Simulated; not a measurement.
# 1T-SiO2 monolayer in a perpendicular field

Wanted: the out-of-plane response of the 1T-SiO2 monolayer. A positive field points along +c.

Method: plane-wave DFT, PBE-D4, built-in PAW.

### 1. Starting point

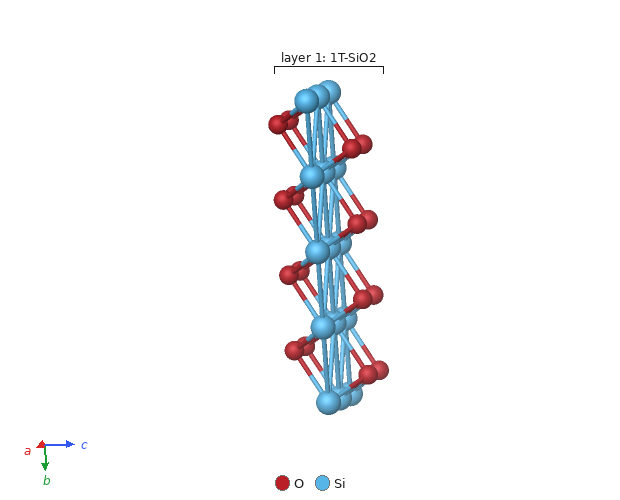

The starting structure, seen from the side, with the c axis across the page (oxygen red, silicon blue). 2×4×1 cells are drawn. Some periodic images of atoms are drawn too.

The cell holds 3 atoms: 2 O and 1 Si. Its edges and angles: a = 2.422 Å, b = 2.422 Å, c = 19.859 Å, α = 90.0°, β = 90.0°, γ = 120.0°. Vacuum lies along c.

### 2. Relaxation

The starting cell is a guess, so the in-plane lattice and the atoms are relaxed first, with the slab cut off from its images along the normal. The program lengthens the vector along the normal by itself, so c and the volume that it reports differ from the typed ones.

input.yaml

```yaml
crystal:
  lattice:
    - [2.421797, 0.0, 0.0]
    - [-1.2108985, 2.0973377248, 0.0]
    - [0.0, 0.0, 19.8590399999]
  atoms:
    - { symbol: O, position: [0.6666666667, 0.3333333333, 0.4531941121] }
    - { symbol: Si, position: [0.0, 0.0, 0.5] }
    - { symbol: O, position: [0.3333333333, 0.6666666667, 0.5468058879] }
  periodic: [true, true, false]
kpoints:
  mp_grid: { grid: [18, 18, 1] }
hamiltonian:
  xc: pbe
  dispersion: d4
scf:
  occupations: { method: fermi_dirac, width: 0.05 }
  convergence: { dr2_threshold: 1.0e-09 }
relax:
  f_tol: 0.004
  max_steps: 90
  cell: {}
output:
  write_potential: true
  write_density: true
  volumetric_format: npy
```

Launch:

```
$ dft run input.yaml --threads 2 --pin off --max-ram 3072MiB --backend cpu --events-out ev --progress --plain --runs-dir out
```

Numbers of over 12 decimals in the logs are rounded to 6 here.

The log of the run:

```text
Warning: crystal.periodic: the lattice vector that does not repeat stood 0.000° off the slab's normal, 19.859 Å along it as the deck builds it. The run solves the slab on a vector along the normal, 27.518 Å long, with every atom where it was (on the deck's vector they left 18.00 Å outside them, and the widest stretch free of ions among them is 0.93 Å). A fractional position that the run reports is one of the run's ce [...]
Warning: relax.cell: scf.convergence.dr2_threshold = 1e-9 eV is looser than the 2.13315388713e-10 eV advised for a relaxation that steers and ends on the stress (1e-10 eV for each atom of the cell: 3, times the square of relax.cell.stress_2d_tol = 0.05 N/m over 11.9 Å (the atoms' height at the walk's start and 5 Å past either face), 4.216e-2 GPa, over a crystal's default 0.05). What an SCF threshold leaves in a stress goes as its square root, and in the free energy as the threshold itself, and one threshold admits the most on a small cell: [figures from the program's tests cut] Set scf.convergence.dr2_threshold to 2.13315388713e-10 eV or tighter. [rest of the remark cut]
crystal.periodic: the lattice vector that does not repeat stood 0.000° off the slab's normal, 19.859 Å along it as the deck builds it. The run solves the slab on a vector along the normal, 27.518 Å long, with every atom where it was (on the deck's vector they left 18.00 Å outside them, and the widest stretch free of ions among them is 0.93 Å). A fractional position that the run reports is one of the run's cell, which [...]
Engine: dft, x86_64-unknown-linux-gnu
Pseudopotentials: kind: paw
Pseudopotential: O, paw, valence charge 6, recommended cutoff 420 eV (normal), O.paw
Pseudopotential: Si, paw, valence charge 4, recommended cutoff 420 eV (normal), Si.paw
Functional definition: PBE
  parameter kappa = 0.804
  parameter beta = 0.066725
  exchange = pbe_x(kappa = kappa, mu = beta*pi^2/3)
  correlation = pbe_c(beta = beta)
Crystal: 3 atoms, lattice volume = 139.773 Å³
Basis set: ecut = 420 eV, 2641 PW (Γ), exchange–correlation on 36×36×384 points (8 copies of the dense FFT grid, shifted against one another)
Bands: 12, of which v1, the nominal top of the filled ones, is band 8 counted from 1 (7 counted from 0)
Symmetry: 12 space group operations
Space group: P-3m1 (ITA 164), of the structure as read, at distance tolerance 5.2e-5 Å
k-points: 37 of 324
Non-local potential: O, projectors of the file, l = 0: 2, l = 1: 2, l = 2: 1
Non-local potential: Si, projectors of the file, l = 0: 2, l = 1: 2, l = 2: 2
PAW form: soft (Blöchl's): semilocal exchange-correlation on the pseudo side does not see the compensation charge
PAW one-centre angular grid: O, 110 points (default); XC on 64 Gauss nodes
PAW one-centre angular grid: Si, 110 points (default); XC on 64 Gauss nodes
Initial density: superposition of atomic densities (neutral atoms: chi_scale 0, normalization atom), corrected by the library's trained network
Initial wavefunctions: pseudopotential atomic-orbital guess
Functional: x = pbe(κ = 0.804, μ = 0.219515), c = pbe(β = 0.066725)
SCF iter   1: F=—  HF=-1772.161019 eV  |F-HF|=—  |Δ(HF+E_count)|=         —  Δρ=5.30e-3  dr2=3.22e-2  ethr=1.77e-3  ⟨swp⟩=15.8  Hψ=6430  notcnv=0
preconditioner: auto → none  [insulator: Δε(μ)=8.337 eV  Ē_g=19.863 eV  σ=0.050 eV  W_gap=1.00  n_scr=16 (ndim 8)  ℏωp=12.6 eV  f_vac=0.817  D(μ)=0.00/eV (n_scr^D=0)  ε∞_Penn≈1.4]
SCF iter   2: F=—  HF=-1772.152253 eV  |F-HF|=—  |Δ(HF+E_count)|=   8.77e-3  Δρ=1.57e-3  dr2=1.63e-3  ethr=2.01e-4  ⟨swp⟩=4.9  Hψ=1645  notcnv=0
SCF iter   3: F=—  HF=-1772.152908 eV  |F-HF|=—  |Δ(HF+E_count)|=   6.55e-4  Δρ=6.23e-4  dr2=2.44e-4  ethr=1.02e-5  ⟨swp⟩=4.0  Hψ=1212  notcnv=0
SCF iter   4: F=—  HF=-1772.153352 eV  |F-HF|=—  |Δ(HF+E_count)|=   4.44e-4  Δρ=1.30e-4  dr2=2.22e-5  ethr=1.52e-6  ⟨swp⟩=4.5  Hψ=1224  notcnv=0
SCF iter   5: F=—  HF=-1772.153352 eV  |F-HF|=—  |Δ(HF+E_count)|=   3.39e-7  Δρ=4.40e-5  dr2=1.01e-6  ethr=1.39e-7  ⟨swp⟩=3.6  Hψ=1146  notcnv=0
SCF iter   6: F=—  HF=-1772.153358 eV  |F-HF|=—  |Δ(HF+E_count)|=   6.65e-6  Δρ=8.10e-6  dr2=2.64e-8  ethr=6.34e-9  ⟨swp⟩=3.7  Hψ=1143  notcnv=0  defer=1
SCF iter   7: F=-1772.153359 eV  HF=-1772.153359 eV  |F-HF|=1.85e-9  |Δ(HF+E_count)|=   2.95e-7  Δρ=8.66e-7  dr2=3.13e-10  ethr=6.25e-12  ⟨swp⟩=12.5  Hψ=4715  notcnv=0
SCF 1 converged in 7 iterations: F = -1772.153359 eV  dr2 = 3.13e-10
  greatest PAW one-centre occupation: 0.877 electrons in one spin orbital (limit 2), on the O atom at site 2 (counted from 0), in its partial waves of l = 0
relax step   1: F+E_penalty+E_count = -1772.15335879 eV  Δ(F+E_penalty+E_count) = +0.000e0 eV  max|allowed force component| = 2.373e0 eV/Å  Δτ_max = 0.0000 Å  P = +49.017 N/m  Ω = 139.773 Å³  fix = [c, alpha, beta]  reactions: c +0.000 N/m  (7 SCF iters, accepted)
Crystal: 3 atoms, lattice volume = 150.342 Å³
Basis set: ecut = 420 eV, 2929 PW (Γ), exchange–correlation on 36×36×384 points (8 copies of the dense FFT grid, shifted against one another)
Initial density: handed on by an earlier stage of this run
Initial wavefunctions: those handed on with the density
iter 1 solved again at ethr=4.46e-4 eV; its pass at ethr=3.10e-3 eV (dr2=7.14e-2 eV) is discarded
SCF iter   1: F=—  HF=-1773.037131 eV  |F-HF|=—  |Δ(HF+E_count)|=         —  Δρ=7.37e-3  dr2=7.06e-2  ethr=4.46e-4  ⟨swp⟩=2.8  Hψ=5272  notcnv=0
preconditioner: auto → none  [insulator: Δε(μ)=8.157 eV  Ē_g=19.078 eV  σ=0.050 eV  W_gap=1.00  n_scr=16 (ndim 8)  ℏωp=12.1 eV  f_vac=0.817  D(μ)=0.00/eV (n_scr^D=0)  ε∞_Penn≈1.4]
SCF iter   2: F=—  HF=-1773.012457 eV  |F-HF|=—  |Δ(HF+E_count)|=   2.47e-2  Δρ=2.26e-3  dr2=3.15e-3  ethr=4.42e-4  ⟨swp⟩=4.7  Hψ=1369  notcnv=0
SCF iter   3: F=—  HF=-1773.011623 eV  |F-HF|=—  |Δ(HF+E_count)|=   8.34e-4  Δρ=9.26e-4  dr2=5.37e-4  ethr=1.97e-5  ⟨swp⟩=3.5  Hψ=1105  notcnv=0
SCF iter   4: F=—  HF=-1773.011631 eV  |F-HF|=—  |Δ(HF+E_count)|=   8.22e-6  Δρ=3.54e-4  dr2=1.53e-4  ethr=3.35e-6  ⟨swp⟩=3.2  Hψ=952  notcnv=0
SCF iter   5: F=—  HF=-1773.011598 eV  |F-HF|=—  |Δ(HF+E_count)|=   3.34e-5  Δρ=6.36e-5  dr2=4.48e-6  ethr=9.57e-7  ⟨swp⟩=3.2  Hψ=895  notcnv=0
SCF iter   6: F=—  HF=-1773.011598 eV  |F-HF|=—  |Δ(HF+E_count)|=   2.39e-7  Δρ=2.12e-5  dr2=3.24e-7  ethr=2.80e-8  ⟨swp⟩=3.6  Hψ=1089  notcnv=0
SCF iter   7: F=—  HF=-1773.011596 eV  |F-HF|=—  |Δ(HF+E_count)|=   1.28e-6  Δρ=6.43e-6  dr2=3.01e-8  ethr=2.03e-9  ⟨swp⟩=3.4  Hψ=955  notcnv=0
SCF iter   8: F=-1773.011596 eV  HF=-1773.011596 eV  |F-HF|=1.50e-10  |Δ(HF+E_count)|=   4.37e-9  Δρ=5.54e-7  dr2=2.55e-10  ethr=6.25e-12  ⟨swp⟩=11.8  Hψ=4468  notcnv=0
[...]
relax step   4: F+E_penalty+E_count = -1773.52160716 eV  Δ(F+E_penalty+E_count) = -2.239e-2 eV  max|allowed force component| = 9.119e-2 eV/Å  Δτ_max = 0.0027 Å  P = +0.735 N/m  Ω = 168.285 Å³  energy of the carried Pulay correction = -2.441e-2 eV  fix = [c, alpha, beta]  reactions: c +0.000 N/m  (7 SCF iters, accepted)
[...]
relax step   5: F+E_penalty+E_count = -1773.52181666 eV  Δ(F+E_penalty+E_count) = -2.095e-4 eV  max|allowed force component| = 2.714e-3 eV/Å  Δτ_max = 0.0019 Å  P = +0.005 N/m  Ω = 168.824 Å³  energy of the carried Pulay correction = -2.483e-2 eV  fix = [c, alpha, beta]  reactions: c +0.000 N/m  (6 SCF iters, accepted)
[...]
relax step   6: F+E_penalty+E_count = -1773.62202440 eV  Δ(F+E_penalty+E_count) = -1.002e-1 eV  max|allowed force component| = 3.835e-2 eV/Å  Δτ_max = 0.0000 Å  P = +2.758 N/m  Ω = 168.824 Å³  fix = [c, alpha, beta]  reactions: c +0.000 N/m  stress off target by 2.76e0 N/m on what of the cell is left free  SCF on the basis re-selected at this cell (its energy is not comparable with the rows above)  (6 SCF iters)
[...]
relax step   7: F+E_penalty+E_count = -1773.62877004 eV  Δ(F+E_penalty+E_count) = -6.746e-3 eV  max|allowed force component| = 9.923e-3 eV/Å  Δτ_max = 0.0038 Å  P = +0.427 N/m  Ω = 171.411 Å³  energy of the carried Pulay correction = -2.412e-3 eV  fix = [c, alpha, beta]  reactions: c +0.000 N/m  (7 SCF iters, accepted)
[...]
relax step   8: F+E_penalty+E_count = -1773.62837719 eV  Δ(F+E_penalty+E_count) = +3.928e-4 eV  max|allowed force component| = 3.172e-2 eV/Å  Δτ_max = 0.0028 Å  P = -0.010 N/m  Ω = 172.034 Å³  energy of the carried Pulay correction = -3.037e-3 eV  fix = [c, alpha, beta]  reactions: c -0.000 N/m  (6 SCF iters, accepted)
[...]
relax step   9: F+E_penalty+E_count = -1773.62850542 eV  Δ(F+E_penalty+E_count) = -1.282e-4 eV  max|allowed force component| = 1.360e-4 eV/Å  Δτ_max = 0.0013 Å  P = -0.000 N/m  Ω = 171.950 Å³  energy of the carried Pulay correction = -2.952e-3 eV  fix = [c, alpha, beta]  reactions: c -0.000 N/m  (6 SCF iters, accepted)
iter 1 solved again at ethr=4.02e-7 eV; its pass at ethr=3.10e-3 eV (dr2=6.43e-5 eV) is discarded
SCF iter   1: F=—  HF=-1773.630879 eV  |F-HF|=—  |Δ(HF+E_count)|=         —  Δρ=9.84e-5  dr2=1.80e-6  ethr=4.02e-7  ⟨swp⟩=6.1  Hψ=8109  notcnv=0
preconditioner: auto → none  [insulator: Δε(μ)=6.748 eV  Ē_g=17.868 eV  σ=0.050 eV  W_gap=1.00  n_scr=16 (ndim 8)  ℏωp=11.3 eV  f_vac=0.814  D(μ)=0.00/eV (n_scr^D=0)  ε∞_Penn≈1.4]
SCF iter   2: F=—  HF=-1773.631320 eV  |F-HF|=—  |Δ(HF+E_count)|=   4.41e-4  Δρ=4.62e-5  dr2=5.03e-7  ethr=1.13e-8  ⟨swp⟩=3.4  Hψ=1133  notcnv=0
SCF iter   3: F=—  HF=-1773.631509 eV  |F-HF|=—  |Δ(HF+E_count)|=   1.89e-4  Δρ=1.89e-5  dr2=8.30e-8  ethr=3.14e-9  ⟨swp⟩=3.3  Hψ=1037  notcnv=0
iter 4 met the thresholds in force, and the SCF goes on: an eigenvalue changes by 5.44 meV, over its tolerance of 1.02 meV (output.eigenvalues, Limitations)
SCF iter   4: F=-1773.631578 eV  HF=-1773.631577 eV  |F-HF|=1.50e-6  |Δ(HF+E_count)|=   6.74e-5  Δρ=1.49e-6  dr2=8.77e-10  ethr=6.25e-12  ⟨swp⟩=21.9  Hψ=6101  notcnv=0
iter 5 met the thresholds in force, and the SCF goes on: an eigenvalue changes by 6.71 meV, over its tolerance of 1.03 meV (output.eigenvalues, Limitations)
SCF iter   5: F=-1773.631578 eV  HF=-1773.631578 eV  |F-HF|=1.28e-7  |Δ(HF+E_count)|=   1.38e-6  Δρ=3.92e-7  dr2=8.12e-11  ethr=5.48e-12  ⟨swp⟩=14.3  Hψ=4399  notcnv=0
Mixer restart at iter 5: flushing history
SCF iter   6: F=-1773.631578 eV  HF=-1773.631578 eV  |F-HF|=1.82e-11  |Δ(HF+E_count)|=   1.28e-7  Δρ=6.68e-8  dr2=1.75e-11  ethr=1.00e-12  ⟨swp⟩=11.8  Hψ=3872  notcnv=0
SCF 10 converged in 6 iterations: F = -1773.631578 eV  dr2 = 1.75e-11
relax step  10: F+E_penalty+E_count = -1773.63157817 eV  Δ(F+E_penalty+E_count) = -3.073e-3 eV  max|allowed force component| = 1.413e-3 eV/Å  Δτ_max = 0.0000 Å  P = +0.036 N/m  Ω = 171.950 Å³  fix = [c, alpha, beta]  reactions: c +0.000 N/m  stress off target by 3.59e-2 N/m on what of the cell is left free  SCF on the basis re-selected at this cell (its energy is not comparable with the rows above)  (6 SCF iters)
basis re-selected at this cell: Δ(F+E_penalty+E_count) = -3.073e-3 eV, ΔP = +0.036 N/m vs the last step (what re-selecting the basis moved, of the pressure what is left beyond the Pulay correction that the steps carried, after the strain that the cell walked since its last selection, with what the two solves' SCF thresholds leave and, on support functions, any second-order correction that the steps lacked; it is no m [...]
WARN: The output density's exchange-correlation potential varies sharply where the density is thin. Do not read a vacuum level from v_tot or v_xc, or from such a field of the output density. On a cell that repeats whose density bears no net charge and no dipole along the vacuum's axis use v_es (v_loc + v_h of the components); under efield.dipole_correction with no amplitude use v_es + v_field, which holds any externa [...]
SCF converged after 6 iterations
an eigenvalue changed by more than its tolerance at an iteration that met the thresholds in force, so the SCF went on 2 times, its first undamped step at iteration 5: the last check found none over its tolerance
Free energy (F): -1773.631578 eV
Harris-Foulkes:  -1773.631578 eV  (|F-HF|=1.82e-11)
Internal energy: -1773.631578 eV  (E = F + TS)
E sigma→0 (E₀):  -1773.631578 eV
Fermi energy:    -5.527989 eV
--- Per-component energies (eV) ---
  E_band       = -254.689657
  E_kinetic    = 404.625565
  E_local      = -22262.053601  (includes V_loc(G=0)·N_el)
  E_nonlocal   = 117.945282
  E_hartree    = 10899.746808
  E_xc         = -205.888020
  E_vxc        = -239.551966  (∫ρ·V_xc dr)
  E_paw        = -829.871228  (= ΣΔE_a)
  E_vpaw       = -75.153399  (= ΣTr[D̂ρ^β])
  E_aug_tail   = 0.005052  (compensation charges beyond the density's cutoff)
  E_ewald      = 10102.343761
  E_disp       = -0.485196  (pairwise vdW)
  E_smearing   = -0.000000  (= −TS)
  E_closure    = 0.000000  (closes the sum)
  Σ components = -1773.631578   (vs F -1773.631578, Δ=0.00e0)
--- Forces (eV/Å), atoms counted from 1 ---
  atom   1  O      0.00000000     0.00000000    -0.00141312
  atom   2  Si    -0.00000000     0.00000000     0.00000000
  atom   3  O      0.00000000    -0.00000000     0.00141312
  max |Σ_I F_I| component: 3.94e-31 eV/Å
--- 2D stress c σ (N/m, compression-positive) ---
        0.035887      -0.000000      -0.000000
        0.000000       0.035887      -0.000000
       -0.000000      -0.000000       0.000000
  P = ½ c Tr σ = 0.0359 N/m
--- Band table (eV; the first three rows and the last of 37) ---
  k-point 0: bands = [... 4 lower, -10.8933, -9.8271, -9.8271, -9.5732, -2.2505, -0.5191 (-0.5196°), -0.1636, -0.0691]
  k-point 1: bands = [... 4 lower, -10.9771, -10.0078, -9.8171, -9.4297, -2.0504, -0.4002 (-0.4011°), -0.0327, 0.0162]
  k-point 2: bands = [... 4 lower, -11.1934, -10.4773, -9.8107, -9.2119, -1.5364 (-1.5364°), -0.1209 (-0.1223°), 0.2578, 0.3754]
  k-point 36: bands = [... 4 lower, -14.5147, -12.9066, -9.6047, -9.6047, 1.7257, 5.0650, 5.0650, 5.0688]
  ° read free of the cell's end (the report's vacuum.weakly_bound_levels)
--- Relaxed structure (8 steps of the walk, 8 accepted, 2 SCFs on fresh bases) ---
  F+E_penalty+E_count = -1773.63157817 eV   max|allowed force component| = 1.413e-3 eV/Å   (the final SCF, on the basis selected at the relaxed cell)
  cell:  # Å, volume = 171.9499 Å³
    - [2.686127, 0, 0]
    - [-1.343064, 2.326255, 0]
    - [0, 0, 27.518080]
  atoms:
    - { symbol: O, position: [0.666667, 0.333333, 0.327493] }
    - { symbol: Si, position: [0, 0, 0.360836] }
    - { symbol: O, position: [0.333333, 0.666667, 0.394179] }
```

It took 25 s on 2 threads of Intel Xeon 6975P-C (Granite Rapids), shared host; peak memory 0.48 GiB; 46 s of CPU time.

The steps of the relaxation:

| step | energy less that of the first step (eV) | largest force component (eV/Å) | volume (Å³) |
| --- | --- | --- | --- |
| 1 | 0.0000 | 2.3730 | 139.77 |
| 2 | -0.8582 | 1.5278 | 150.34 |
| 3 | -1.3459 | 0.4127 | 164.72 |
| 4 | -1.3682 | 0.0912 | 168.28 |
| 5 | -1.3685 | 0.0027 | 168.82 |
| 6* | -1.4687 | 0.0383 | 168.82 |
| 7 | -1.4754 | 0.0099 | 171.41 |
| 8 | -1.4750 | 0.0317 | 172.03 |
| 9 | -1.4751 | 0.0001 | 171.95 |
| 10* | -1.4782 | 0.0014 | 171.95 |

Relaxation steps marked * repeat the geometry before them on a plane-wave basis chosen anew for their cell, so energy and pressure can jump there.

The run keeps the 12 symmetry operations that it works with, so distortions that break them were not tested.

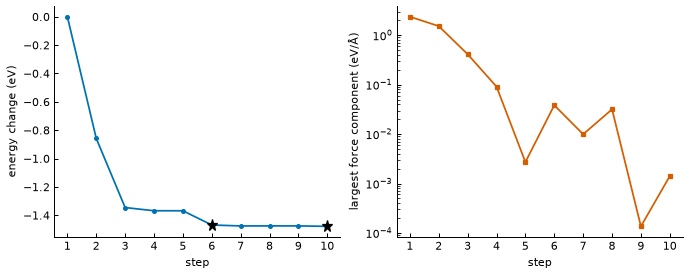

Energy and largest force along the relaxation. Stars mark steps on a basis chosen anew.

| cell as run | before | after | change |
| --- | --- | --- | --- |
| a (Å) | 2.422 | 2.686 | +10.9 % |
| b (Å) | 2.422 | 2.686 | +10.9 % |

The atoms that moved most (Å, along periodic axes as changes of fractional coordinates times the final cell, across vacuum about the mean position):

| atom | dx | dy | dz | length |
| --- | --- | --- | --- | --- |
| O1 | 0.000 | 0.000 | 0.012 | 0.012 |
| O3 | 0.000 | 0.000 | -0.012 | 0.012 |

The relaxed structure:

```cif
data_structure
_symmetry_space_group_name_H-M 'P 1'
_symmetry_Int_Tables_number 1
_cell_length_a 2.6861
_cell_length_b 2.6861
_cell_length_c 27.5181
_cell_angle_alpha 90.000
_cell_angle_beta 90.000
_cell_angle_gamma 120.000
_cell_volume 171.95
loop_
_atom_site_label
_atom_site_type_symbol
_atom_site_fract_x
_atom_site_fract_y
_atom_site_fract_z
_atom_site_occupancy
O1 O 0.66667 0.33333 0.32749 1
Si2 Si 0.00000 0.00000 0.36084 1
O3 O 0.33333 0.66667 0.39418 1
```

Numbers from this step:

| Property | Result |
| --- | --- |
| gap on the k-mesh | 6.748 eV |

The lattice constant a goes from 2.422 to 2.686 Å.

[end of part 1 of 3]

[Logs are printed without paths, hosts, clocks, repeated set-up lines and the standing remarks that a program may print on its own settings, such as how far it seeks lower states.]

[Hosts, paths, dates, database ids (printed as entryN), source tags and the programs' standing remarks are cut or masked in the printed files.]

[Maps of the electrostatic potential energy from the program leave out the sawtooth potential of an applied field or a dipole correction, so their vacuum need not be flat; planar profiles and work functions include it.]
